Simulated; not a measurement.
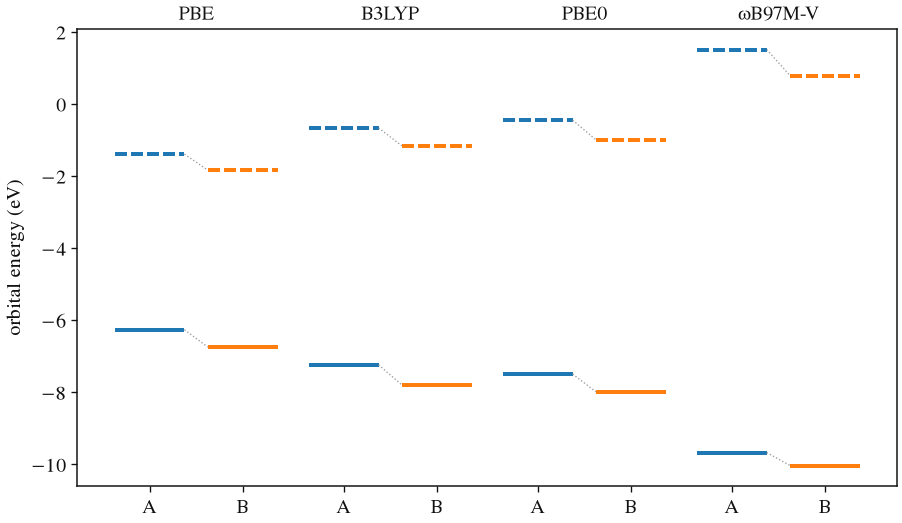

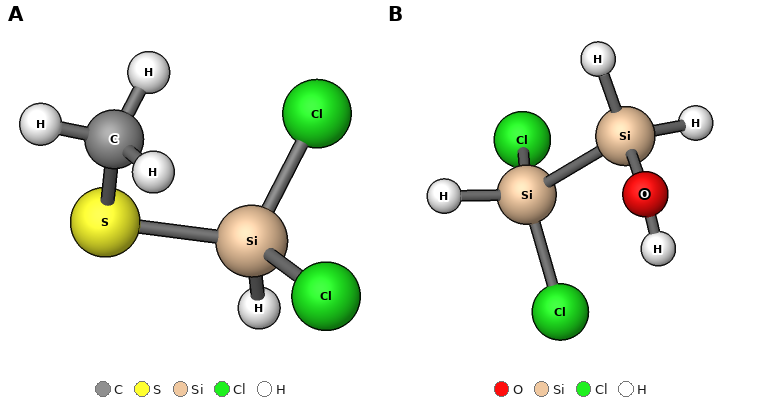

One change: A, CH₄Cl₂SSi (SMILES CS[SiH](Cl)Cl), becomes B, Si₂H₄OCl₂ (SMILES O[SiH2][SiH](Cl)Cl). CH₃S (bound through S) on Si is replaced by SiH₃O (bound through Si). HOMO (solid) and LUMO (dashed) computed in def2-TZVPP at PBE0-D4/def2-TZVP geometries, both minima by their frequencies, gas phase. Empty levels above zero depend strongly on the basis.

**What does the change do to HOMO and LUMO?**

PBE: the HOMO falls by 0.48 eV, the LUMO falls by 0.44 eV, and the separation goes from 4.87 to 4.91 eV. B3LYP: the HOMO falls by 0.56 eV, the LUMO falls by 0.50 eV, and the separation goes from 6.58 to 6.64 eV. PBE0: the HOMO falls by 0.49 eV, the LUMO falls by 0.55 eV, and the separation goes from 7.05 to 6.99 eV. ωB97M-V: the HOMO falls by 0.36 eV, the LUMO falls by 0.72 eV, and the separation goes from 11.18 to 10.82 eV.

**Do the functionals agree on the effect?**

They agree on the direction for both levels; the HOMO shift lies between −0.56 and −0.36 eV and the LUMO shift between −0.72 and −0.44 eV, while the separations themselves differ by up to 6.3 eV between functionals.

Caveats: one conformer of each flexible molecule.
